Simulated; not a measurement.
# CH4BOSb: rigid torsion scan from a Python script

Wanted for CH4BOSb: a rigid torsion scan.

Program: the Python package of the program. The levels of theory stand in the script. These are calculated values, not measurements.

## 1. The system

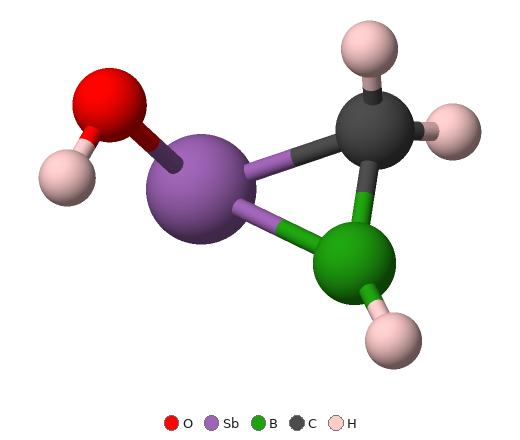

The structure that the script starts from, seen from a chosen angle (oxygen red, antimony purple, boron green, carbon dark grey, hydrogen pink).

No structure file is read: the coordinates are typed or built in the script.

## 2. The script

File torsion_ch4bosb.py:

```python
"""Rigid torsion scan of CH4BOSb."""

from dataclasses import dataclass

import dft
from ase import Atoms


@dataclass
class Options:
    basis: str = "def2-SVP"
    xc: str = "pbe0"
    fmax: float = 0.02
    method: str = "mp2"


settings = Options()

atoms = Atoms(["O", "Sb", "B", "C", "H", "H", "H", "H"], positions=[
    (-0.5913, 1.0571, -1.6643),
    (-1.5129, -0.0483, -0.2528),
    (0.3545, 0.1797, 1.1213),
    (0.3072, -1.0298, 0.1296),
    (-0.6371, 2.0085, -1.3116),
    (1.0075, 0.7859, 1.9457),
    (1.0086, -1.0198, -0.6813),
    (0.1556, -1.9904, 0.6576),
])

# start the scan from a relaxed geometry
first = dft.Crystal.molecule_from_ase(atoms).calculation()
first = first.basis(gaussian=settings.basis)
first = first.functional(settings.xc)
first = first.relax(force_tolerance=settings.fmax, max_steps=80)
atoms.positions = first.run(threads=1, backend="cpu").report["positions_ang"]

start = atoms.get_dihedral(2, 1, 0, 4)
energies = {}
for turn in range(0, 360, 40):
    turned = atoms.copy()
    turned.set_dihedral(2, 1, 0, 4, start + turn, indices=[0, 4])
    calc = (
        dft.Crystal.molecule_from_ase(turned).calculation()
        .basis(gaussian=settings.basis)
        .correlation(settings.method)
    )
    energies[round((start + turn) % 360)] = calc.run(threads=1, backend="cpu").report["free_energy_ev"]
floor = min(energies.values())
print("dihedral B2-Sb1-O0-H4 (deg)   E - E(min) (kcal/mol)")
for angle, e in sorted(energies.items()):
    print(f"{angle:8d} {23.060548 * (e - floor):14.3f}  " + "#" * int(30 * (e - floor) / max(max(energies.values()) - floor, 1e-9)))
```

## 3. The calls as engine input

The package turns the script's settings into the engine's input (first run):

```yaml
crystal:
  periodic: [false, false, false]
  atoms:
    - { symbol: O, position_ang: [-0.5913, 1.0571, -1.6643] }
    - { symbol: Sb, position_ang: [-1.5129, -0.0483, -0.2528] }
    - { symbol: B, position_ang: [0.3545, 0.1797, 1.1213] }
    - { symbol: C, position_ang: [0.3072, -1.0298, 0.1296] }
    - { symbol: H, position_ang: [-0.6371, 2.0085, -1.3116] }
    - { symbol: H, position_ang: [1.0075, 0.7859, 1.9457] }
    - { symbol: H, position_ang: [1.0086, -1.0198, -0.6813] }
    - { symbol: H, position_ang: [0.1556, -1.9904, 0.6576] }
basis:
  gaussian:
    orbitals: def2-SVP
hamiltonian:
  xc: pbe0
relax:
  f_tol: 0.02
  max_steps: 80
```

## 4. Running it

Command:

```bash
$ python torsion_ch4bosb.py
```

The log of the run:

```text
dihedral B2-Sb1-O0-H4 (deg)   E - E(min) (kcal/mol)
      21          1.976  ##########
      61          4.550  ########################
     101          3.671  ####################
     141          1.610  ########
     181          2.503  #############
     221          5.415  #############################
     261          5.503  ##############################
     301          2.037  ###########
     341          0.000
```

It took 1.8 min on 1 thread of Arm Neoverse V1, shared host; peak memory 0.26 GiB.

## 5. How the relaxation of run 0 went

The steps of the relaxation:

| step | E - E(step 1) (eV) | largest force component (eV/Å) |
| --- | --- | --- |
| 1 | 0.0000 | 2.4441 |
| 2 | -0.2328 | 1.4095 |
| 3 | -0.2855 | 1.4254 |
| 4 | -0.3315 | 0.9829 |
| 5 | -0.3555 | 0.8075 |
| 6 | -0.3706 | 0.7193 |
| 7 | -0.3823 | 0.6750 |
| 8 | -0.4005 | 0.5002 |
| 9 | -0.4183 | 0.6784 |
| 10 | -0.4688 | 0.4162 |
| 11 | -0.5081 | 0.9122 |
| 12 | -0.3888 | 2.4781 |
| 13 | -0.5428 | 0.5459 |
| 14 | -0.5667 | 0.3941 |
| 15 | -0.5673 | 0.1472 |
| 16 | -0.5583 | 0.2590 |
| 17 | -0.5732 | 0.1235 |
| 18 | -0.5746 | 0.0609 |
| 19 | -0.5738 | 0.1173 |
| 20 | -0.5755 | 0.0194 |

Step 1 is the start. Steps 12, 16, 19 were tried and not accepted.

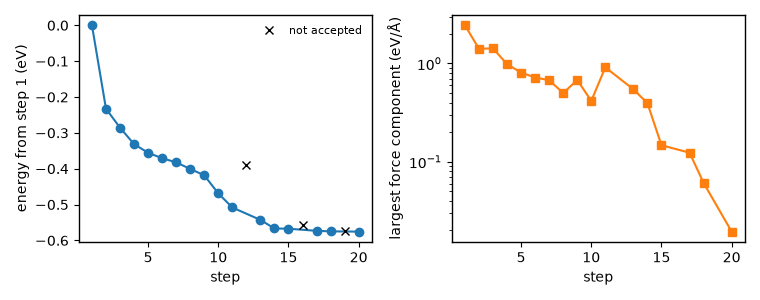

Energy and largest force along the relaxation.

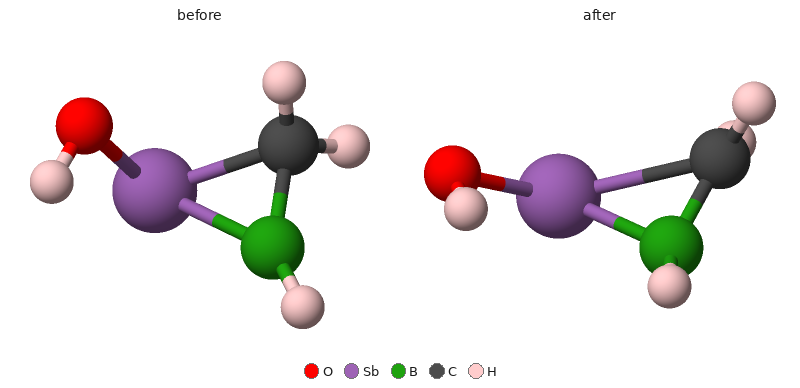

Before and after, at one scale.

Before: Bond lengths: O1–Sb2 2.016 Å, Sb2–B3 2.330 Å, Sb2–C4 2.103 Å, B3–C4 1.565 Å, O1–H5 1.016 Å, B3–H6 1.214 Å, C4–H7 1.072 Å, C4–H8 1.107 Å. Angles: O1–Sb2–B3 89.6°, O1–Sb2–C4 89.3°, B3–Sb2–C4 40.9°, Sb2–O1–H5 104.5°, Sb2–B3–C4 61.7°, Sb2–B3–H6 151.7°, C4–B3–H6 146.4°, Sb2–C4–B3 77.3°, Sb2–C4–H7 115.1°, Sb2–C4–H8 111.9°, B3–C4–H7 116.9°, B3–C4–H8 111.9°, H7–C4–H8 117.3°.

After: Bond lengths: O1–Sb2 1.996 Å, Sb2–B3 2.171 Å, B3–C4 1.477 Å, O1–H5 0.966 Å, B3–H6 1.203 Å, C4–H7 1.099 Å, C4–H8 1.102 Å. Angles: O1–Sb2–B3 98.5°, Sb2–O1–H5 110.8°, Sb2–B3–C4 80.8°, Sb2–B3–H6 133.5°, C4–B3–H6 132.8°, B3–C4–H7 123.8°, B3–C4–H8 125.2°, H7–C4–H8 110.7°.

Run 0 is this relaxation; the runs after it count from 1.

## 6. What each run gave

One row for each of the 9 runs:

| run | turn (°) | energy from run 1 (eV) | iterations in all | CPU time (s) |
| --- | --- | --- | --- | --- |
| 1 | 0 | 0.0000 | 14 | 1.5 |
| 2 | 40 | 0.0857 | 14 | 1.5 |
| 3 | 80 | 0.1973 | 15 | 1.5 |
| 4 | 120 | 0.1592 | 14 | 1.5 |
| 5 | 160 | 0.0698 | 14 | 1.5 |
| 6 | 200 | 0.1085 | 14 | 1.5 |
| 7 | 240 | 0.2348 | 15 | 1.5 |
| 8 | 280 | 0.2386 | 15 | 1.5 |
| 9 | 320 | 0.0883 | 15 | 1.5 |

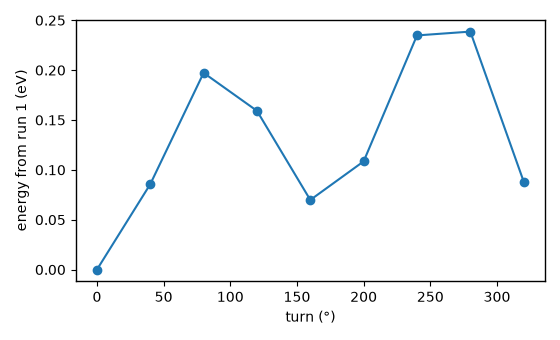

Energy against turn; lines join the points.

## 7. Summary of results

| quantity | value |
| --- | --- |
| runs compared | 9 |
| range of energy | 0.239 eV |
| lowest point, turn (°) | 0 |

The lowest point lies at a turn of 0°, the highest 0.239 eV (23.0 kJ/mol) above it at 280°. The grid can miss the true lowest and highest points, and the rest of the molecule is held rigid. Run 0: After 16 moves the largest shift is 0.900 Å, of atom 7 (H). So large a move can change the bonding: the results belong to the relaxed structure. Caveats:
- The scan is rigid and the energies are electronic, in a modest basis. With rigid groups the curve can differ much from the relaxed path, the start wasn't checked as a minimum of this torsion, and equivalent turns needn't return to the same energy.
- def2 sets replace the cores of elements past krypton by effective core potentials.
- The start is relaxed with a density functional and scanned with the wavefunction method, so it isn't exactly that method's minimum.
